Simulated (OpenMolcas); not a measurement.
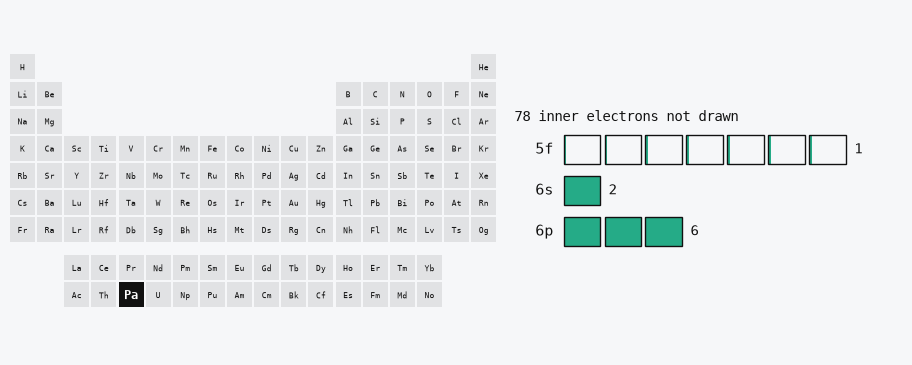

Fig. 1: Left, the place of protactinium in the periodic table; right, the outer shells of the leading configuration of the lowest level: a box for each of the 2l + 1 orbitals, shaded by the share of the shell that is filled, with the electron count at the right.

Multiconfigurational calculation for Pa⁴⁺ complex

- system: Pa⁴⁺ with 8 ligands (O; cube, 2.39 Å), neutralised by 8 outer point charges of +1.5 e, whose field is part of the energies.
- method: state-averaged SS-CASPT2, IPEA shift 0.25, imaginary shift 0.1 hartree, closed shells 6s 6p of the metal and the valence shells of the ligands correlated, active space 1 electron in the shell 5f, basis ANO-RCC-VDZP on the metal and ANO-RCC-VDZP on the ligands, DKH2 scalar Hamiltonian, spin-orbit coupling by RASSI with atomic mean-field integrals (OpenMolcas)

## Input
```
&GATEWAY
Coord
9

Pa 0.0 0.0 0.0
O 1.379867 1.379867 1.379867
O 1.379867 1.379867 -1.379867
O 1.379867 -1.379867 1.379867
O 1.379867 -1.379867 -1.379867
O -1.379867 1.379867 1.379867
O -1.379867 1.379867 -1.379867
O -1.379867 -1.379867 1.379867
O -1.379867 -1.379867 -1.379867
Basis=Pa.ANO-RCC-VDZP,O.ANO-RCC-VDZP
Group=XYZ
NoMove
AngMom=0.0 0.0 0.0
AMFI
RICD
XField
4 Angstrom 0
3.227388 3.227388 3.227388 1.500000
3.227388 3.227388 -3.227388 1.500000
3.227388 -3.227388 3.227388 1.500000
3.227388 -3.227388 -3.227388 1.500000
&SEWARD
&RASSCF
FileOrb=start.orb
Symmetry=2
Spin=2
nActEl=1 0 0
Inactive=41 42
Ras2=0 7
CIRoot=7 7 1
SDav=7
CIMx=300
Iter=150 100
PrWF=0.3
OrbListing=Nothing
MaxOrb=0
LevShft=1.0
>>> COPY $Project.JobIph JOB001
&RASSI
NrOfJobIphs=1 7
1 2 3 4 5 6 7
IphNames
JOB001
EJob
SpinOrbit
DIPRint=1.0
SOCoupling=1000.0
Subsets=2
Property=9
'ANGMOM' 1 'ANGMOM' 2 'ANGMOM' 3 'MLTPL  1' 1 'MLTPL  1' 2 'MLTPL  1' 3
'AMFI' 1 'AMFI' 2 'AMFI' 3
SOProperty=3
'ANGMOM' 1 'ANGMOM' 2 'ANGMOM' 3
>>> COPY JOB001 $Project.JobIph
&CASPT2
Multistate=7 1 2 3 4 5 6 7
NoMult
Frozen=24 23
IPEA=0.25
Imaginary=0.1
MaxIter=60
WThr=0.0 0.3 0.05
PrWF=0.5
NoMix
```

The file start.orb holds starting orbitals from an earlier step. A driver script formed the levels outside the program, from RASSI's spin-orbit matrix and the CASPT2 energies (for multi-state variants, the effective Hamiltonian), averaged over the components of each term or state. The log and the time are those of the CASPT2 step.

Hardware: 1 thread of Arm Neoverse V1, 24 GiB of memory available, shared host.

Run as:
```bash
OMP_NUM_THREADS=1 MOLCAS_MEM=2457 MOLCAS_PROJECT=a pymolcas a.inp > a.log  # once for each step of the input, in one work folder
```

## Output (extracts)
```
--- CASPT2 ---
Orbital specifications:
      -----------------------

      Symmetry species                           1   2
                                                ag  au
      Frozen orbitals                           24  23
      Inactive orbitals                         17  19
      Active orbitals                            0   7
      Secondary orbitals                        57  49
      Deleted orbitals                           0   0
      Number of basis functions                 98  98
Type of calculation                        SS-CASPT2
      Fock operator                              state-specific
      IPEA shift                                 0.25
      Real shift                                 0.00
      Imaginary shift                            0.10
      The input orbitals will be transformed to quasi-canonical
Reference energy:      -27781.1327301882
      E2 (Non-variational):      -2.1061698475
      Shift correction:          -0.0032750669
      E2 (Variational):          -2.1094449144
      Total energy:          -27783.2421751026
      Residual norm:              0.0000001108
      Reference weight:           0.57147
      Contributions to the CASPT2 correlation energy
      Active & Virtual Only:         -0.0000000000
      One Inactive Excited:          -0.0472037521
      Two Inactive Excited:          -2.0589660954
Reference energy:      -27781.1327301882
      E2 (Non-variational):      -2.1065634031
      Shift correction:          -0.0032789922
      E2 (Variational):          -2.1098423953
      Total energy:          -27783.2425725835
      Residual norm:              0.0000001217
      Reference weight:           0.57134
      Contributions to the CASPT2 correlation energy
      Active & Virtual Only:         -0.0000000001
      One Inactive Excited:          -0.0475809976
      Two Inactive Excited:          -2.0589824055
::    CASPT2 Root  1     Total energy: -27783.24217510
::    CASPT2 Root  2     Total energy: -27783.24257258
::    CASPT2 Root  3     Total energy: -27783.24258882
::    CASPT2 Root  4     Total energy: -27783.23863851
::    CASPT2 Root  5     Total energy: -27783.23862193
::    CASPT2 Root  6     Total energy: -27783.23862545
::    CASPT2 Root  7     Total energy: -27783.21523388
```

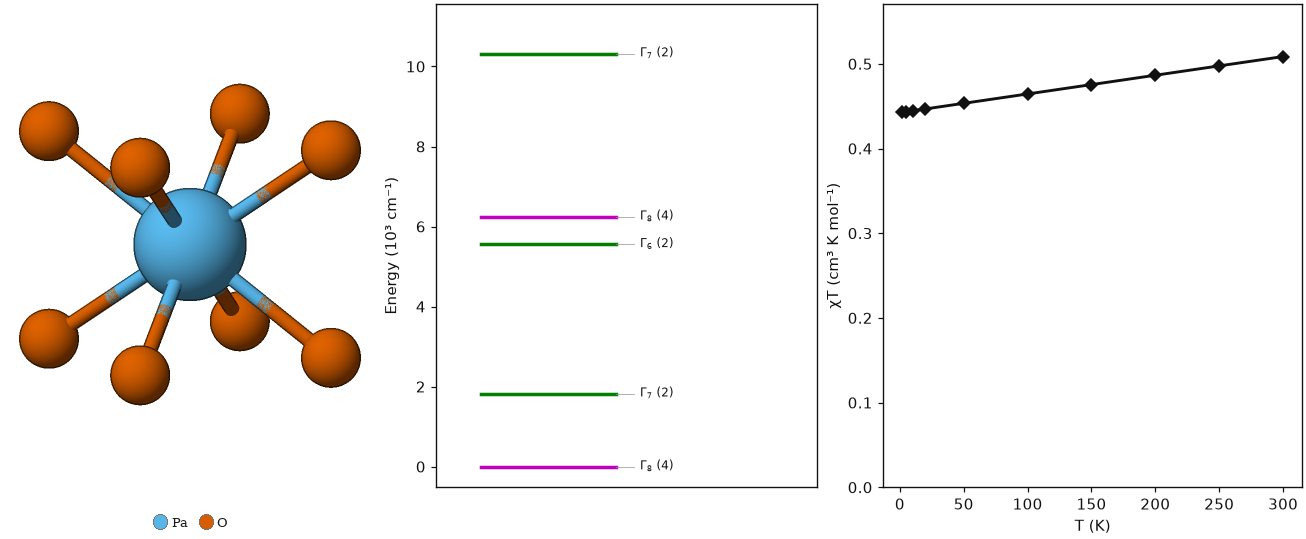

Fig. 2: Pa⁴⁺ (5f) with 8 ligands, O²⁻, at 2.39 Å (arrangement: cube, Oh), neutralised by outer point charges of +1.5 e, and its levels and susceptibility. Labels give the representation in O, Td, D4 or D3 as the site allows (double group for half-integer spin) where it could be assigned and, in brackets, the degeneracy; spin-free states, where drawn, share the zero of the spin-orbit levels. Powder susceptibility by Van Vleck's formula. The ground level is Γ₈, 4-fold degenerate, 100 % from states of spin multiplicity 2, effective J = 2.51, with |mJ| = 1/2 the largest share (50 %). The next level lies at 1,820 cm⁻¹ (Γ₇). The lowest J multiplet spreads over 1,820 cm⁻¹. χT is 0.443 cm³ K mol⁻¹ at 2 K and 0.509 at 300 K, an effective moment of 2.02 μB.

## Summary

- outcome: converged
- energy of the lowest spin-free term: −27783.24245 hartree
- energy of the lowest spin-orbit level: −27783.25657 hartree
- CASPT2 correlation energy: −2.1097 hartree
- largest spread among components of a term: 90.8 cm⁻¹
- lowest reference weight: 0.571
- wall time: 67 s
- peak memory: 1.3 GiB

## Remarks

The components of ²T1, which symmetry makes degenerate, are split by 91 cm⁻¹ in CASPT2. This is an artefact; the levels of such states rest on averages and are uncertain by about as much. Caveats: covalent bonds, ligand orbitals missing from the active space; bare point charges leave oxide and sulfide ligands too diffuse, field too small; distances are set from ionic radii, not optimised.
